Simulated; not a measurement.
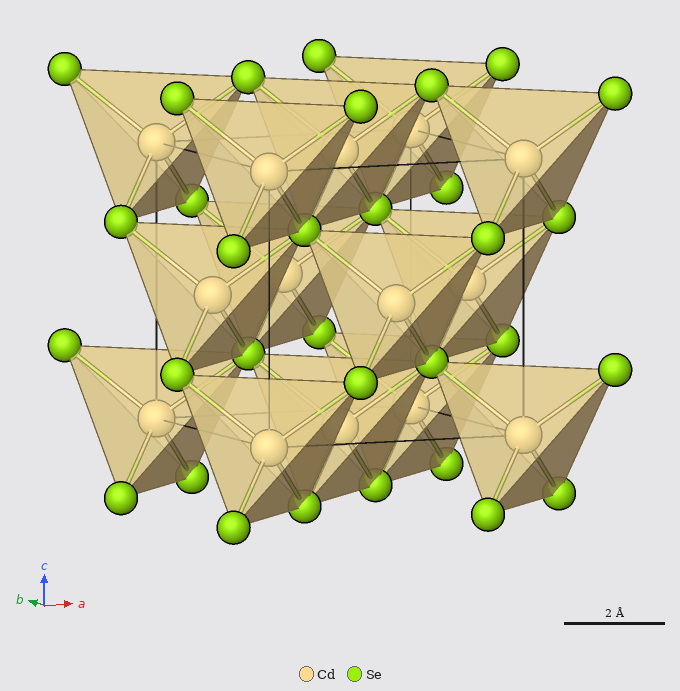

**Figure 1.** The structure as given in the input (polyhedral view of the cell 4 times as large as that of the calculation, set on its symmetry axes, seen slightly off an axis; polyhedra are completed across the faces of the cell). An atom can appear more than once, as a periodic image.

CdSe: single-point calculation

System: CdSe (F-43m, 2 atoms in the cell).
Method: DFT, LDA, all-electron PAW with datasets made for the crystal, scalar-relativistic, no spin polarisation.

Its volume is 0.80 times that of the source entry. It belongs to a series of runs on one base structure; here: volume scaled by 0.8, crystal datasets.

### The input
```yaml
crystal:
  lattice:
    - [0.0, 2.7890170827, 2.7890170827]
    - [2.7890170827, 0.0, 2.7890170827]
    - [2.7890170827, 2.7890170827, 0.0]
  atoms:
    - { symbol: Cd, position: [0.0, 0.0, 0.0] }
    - { symbol: Se, position: [0.25, 0.25, 0.25] }
kpoints:
  mp_grid: { grid: [11, 11, 11] }
scf:
  occupations: { method: fermi_dirac, width: 0.05 }
hamiltonian:
  xc: lda
  pseudopotentials: { kind: all_electron, datasets: crystal }
output:
  forces: true
  stress: true
  eigenvalues: true
```

Hardware: 1 thread of Arm Neoverse V1, 24 GiB of memory available, shared host.

Launch command:
```bash
dft run input.yaml --threads 1 --pin off --max-ram 2048MiB --backend cpu --events-out ev --progress --plain --runs-dir out
```

### Log
```
hamiltonian.pseudopotentials.datasets: crystal makes datasets for this crystal and solves the spheres of its atoms anew in each pass: cutoff 240.0 eV, the density's 1680.0 eV; recipe 72659e65397b.33, for an error of 0.50 meV an atom under PBE, 1.0 meV for the cell; an energy difference from a run of another recipe may be off by several times the error for the cell, under r2SCAN by more, where some 0.1 meV an atom stays at smaller errors; Se in spheres of 1.037 Å, 6 of its electrons in bands, 10 on its site; Cd in spheres of 1.376 Å, 12 of its electrons in bands, 8 on its site; only band paths and densities of states list, in semicore columns, the levels of the semicore shells that are solved separately: 3d of Se, 4s of Cd, 4p of Cd
Engine: dft, aarch64-unknown-linux-gnu
Pseudopotentials: kind: all_electron
Pseudopotential: Cd, paw, valence charge 20, recommended cutoff 240 eV (normal), crystal/all_electron/lda/scalar/gaussian/Cd, Koelling and Harmon's equation, gaussian nucleus
Pseudopotential: Se, paw, valence charge 16, recommended cutoff 240 eV (normal), crystal/all_electron/lda/scalar/gaussian/Se, Koelling and Harmon's equation, gaussian nucleus
Functional definition: SPW92
  exchange = slater_x
  correlation = pw_c
Crystal: 2 atoms, lattice volume = 43.389 Å³
Basis set: ecut = 240 eV, 339 PW (Γ)
Bands: 13, of which v1, the nominal top of the filled ones, is band 9 counted from 1 (8 counted from 0)
Symmetry: 24 space group operations
Space group: F-43m (ITA 216), of the structure as read, at distance tolerance 3.5e-5 Å
k-points: 56 of 1331 (time reversal used)
Non-local potential: Cd, projectors of the file, l = 0: 1, l = 1: 1, l = 2: 2
Non-local potential: Se, projectors of the file, l = 0: 1, l = 1: 1
PAW form: soft (Blöchl's): semilocal exchange-correlation on the pseudo side does not see the compensation charge
PAW one-centre angular grid: Cd, 590 points (default); XC on its mesh's 1869 points in the sphere
PAW one-centre angular grid: Se, 110 points (default); XC on its mesh's 1809 points in the sphere
Initial density: superposition of atomic densities (neutral atoms: chi_scale 0, normalization atom)
Initial wavefunctions: pseudopotential atomic-orbital guess
Functional: x = slater, c = lda
iter 1 solved again at ethr=6.88e-3 eV; its pass at ethr=1.00e-1 eV (dr2=1.24e0 eV) is discarded
SCF iter   1: F=—  HF=-218139.987198 eV  |F-HF|=—  |Δ(HF+E_count)|=         —  Δρ=4.13e-2  dr2=1.19e0  ethr=6.88e-3  ⟨swp⟩=3.2  Hψ=4288  notcnv=0
preconditioner: auto → none  [insulator: Δε(μ)=1.099 eV  Ē_g=12.874 eV  σ=0.050 eV  W_gap=1.00  n_scr=14 (ndim 8)  ℏωp=23.9 eV  f_vac=0.000  D(μ)=0.00/eV (n_scr^D=0)  ε∞_Penn≈4.5]
iter 2 solved again at ethr=1.85e-4 eV; its pass at ethr=6.59e-3 eV (dr2=3.33e-2 eV) is discarded
SCF iter   2: F=—  HF=-218139.524324 eV  |F-HF|=—  |Δ(HF+E_count)|=   4.63e-1  Δρ=1.10e-2  dr2=3.40e-2  ethr=1.85e-4  ⟨swp⟩=2.5  Hψ=3305  notcnv=0  defer=1
SCF iter   3: F=—  HF=-218139.485271 eV  |F-HF|=—  |Δ(HF+E_count)|=   3.91e-2  Δρ=5.46e-3  dr2=1.27e-2  ethr=1.85e-4  ⟨swp⟩=3.0  Hψ=1961  notcnv=0  defer=1
SCF iter   4: F=—  HF=-218139.478382 eV  |F-HF|=—  |Δ(HF+E_count)|=   6.89e-3  Δρ=2.09e-3  dr2=1.79e-3  ethr=7.04e-5  ⟨swp⟩=3.0  Hψ=2232  notcnv=0  defer=1
SCF iter   5: F=—  HF=-218139.479787 eV  |F-HF|=—  |Δ(HF+E_count)|=   1.40e-3  Δρ=5.34e-4  dr2=8.12e-5  ethr=9.92e-6  ⟨swp⟩=3.0  Hψ=1561  notcnv=0
SCF iter   6: F=—  HF=-218139.479764 eV  |F-HF|=—  |Δ(HF+E_count)|=   2.26e-5  Δρ=2.28e-4  dr2=1.39e-5  ethr=4.51e-7  ⟨swp⟩=2.0  Hψ=1625  notcnv=0
SCF iter   7: F=-218139.479759 eV  HF=-218139.479759 eV  |F-HF|=1.88e-8  |Δ(HF+E_count)|=   5.09e-6  Δρ=9.22e-6  dr2=1.91e-8  ethr=7.73e-8  ⟨swp⟩=2.8  Hψ=1279  notcnv=0
SCF 1 converged in 7 iterations: F = -218139.479751 eV  dr2 = 1.91e-8
  Residual-converged pass: ⟨swp⟩=4.1  Hψ=2227  notcnv=0  max |occ|·‖R‖ = 5.1e-6 eV (tolerance 5.3e-6 eV)  dr2=3.21e-8  dr2_onsite=5.65e-8  max |Δocc| = 9.9e-12
  greatest PAW one-centre occupation: 0.959 electrons in one spin orbital (limit 2), on the Cd atom at site 0 (counted from 0), in its partial waves of l = 2
```

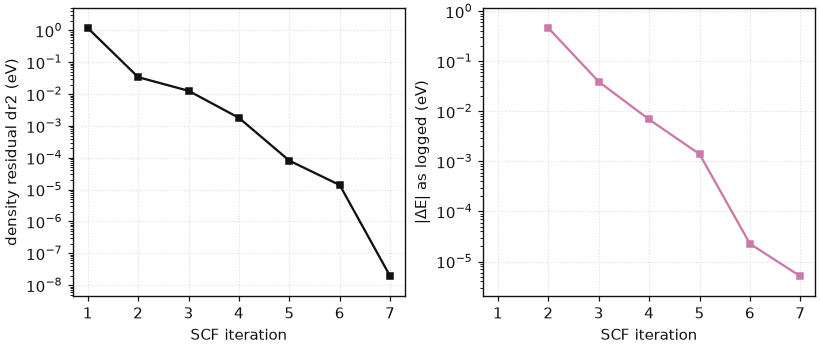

**Figure 2.** Convergence of the self-consistent field: density residual dr2 and size of the energy change against the SCF iteration. The residual falls at every step.

```
SCF converged after 7 iterations
Free energy (F): -218139.479751 eV
Harris-Foulkes:  -218139.479751 eV  (|F-HF|=1.88e-8)
Internal energy: -218139.479750 eV  (E = F + TS)
E sigma→0 (E₀):  -218139.479750 eV
Entropy (-TS):   -0.000001 eV (-0.000 meV/atom)
Past the cutoff: the bands carry plane waves up to 1.75 times it, of which those up to 1.5 times it add -0.000419 eV an atom, each by itself; the spheres take 0.000637 eV an atom off the energy for waves past 1.75 times it
By the cutoff:   a pressure is off by up to 0.010 GPa (1.2 times the spheres' own share and the shells' term, over an atom's volume, and 0.004 GPa: a bound that held against runs at twice the plane waves)
Past the cutoffs: a stress includes 0.0015 GPa for waves and charges beyond them, in addition to the slope of what the spheres take
In the spheres:  the bands' charges fall short by 2.9e-7 e at most (sound up to 1e-3), those of shells solved beside the bands by 1.0e-7 e (sound up to 5e-4)
Fermi energy:    12.913228 eV
--- Per-component energies (eV) ---
  E_band       = 91.283944
  E_kinetic    = 211.619787
  E_local      = -5263.576022  (includes V_loc(G=0)·N_el)
  E_nonlocal   = 325.863652
  E_hartree    = 2488.620514
  E_xc         = -140.225637
  E_vxc        = -162.924412  (∫ρ·V_xc dr)
  E_paw        = -223378.094494  (= ΣΔE_a)
  E_vpaw       = -12157.843271  (= ΣTr[D̂ρ^β])
  E_ewald      = -4544.597008
  E_smearing   = -0.000001  (= −TS)
  E_closure    = 12160.909459  (closes the sum)
  Σ components = -218139.479751   (vs F -218139.479751, Δ=0.00e0)
  The terms above E_closure are by the made datasets' own strengths, without shells solved beside the bands.
--- Forces (eV/Å), atoms counted from 1 ---
  atom   1  Cd    -0.00000000     0.00000000     0.00000000
  atom   2  Se    -0.00000000     0.00000000    -0.00000000
  max |Σ_I F_I| component: 1.99e-16 eV/Å
--- Stress (GPa, compression-positive) ---
       21.789201       0.000000      -0.000000
        0.000000      21.789201       0.000000
       -0.000000       0.000000      21.789201
  P = ⅓ Tr σ = 21.7892 GPa (217.892 kbar)
  It holds what live shells' own plane waves past their cutoff add
--- Band table (eV; the first three rows and the last of 56) ---
  k-point 0: bands = ["-2.0744", "3.2019", "3.2019", "3.2019", "3.9388", "3.9388", "12.4649", "12.4649", "12.4649", "13.2793", "18.1412"]
  k-point 1: bands = ["-2.0233", "3.2199", "3.2199", "3.2274", "3.9367", "3.9367", "11.4849", "12.3476", "12.3476", "14.0259", "18.0497"]
  k-point 2: bands = ["-1.8847", "3.2657", "3.2657", "3.3233", "3.9350", "3.9350", "10.0661", "12.0570", "12.0570", "14.7020", "18.1490"]
  k-point 55: bands = ["-1.2130", "3.4892", "3.5891", "3.8596", "3.9301", "4.8627", "6.9379", "8.6758", "9.3594", "17.1869", "18.2908"]
```

### Results in brief

| quantity | value |
| --- | --- |
| outcome | converged |
| space group (tolerance 0.01 Å) | F-43m (216) |
| electrons in bands (core shells apart) | 18 |
| free energy | −218139.4798 eV |
| Fermi energy | 12.913 eV |
| pressure | 21.79 GPa |
| largest force (length of the vector) | under 0.001 eV/Å |
| wall time | 15 s |
| peak memory | 0.6 GiB |

The cell is under a pressure of 22 GPa at this level, so it is not at its equilibrium volume.
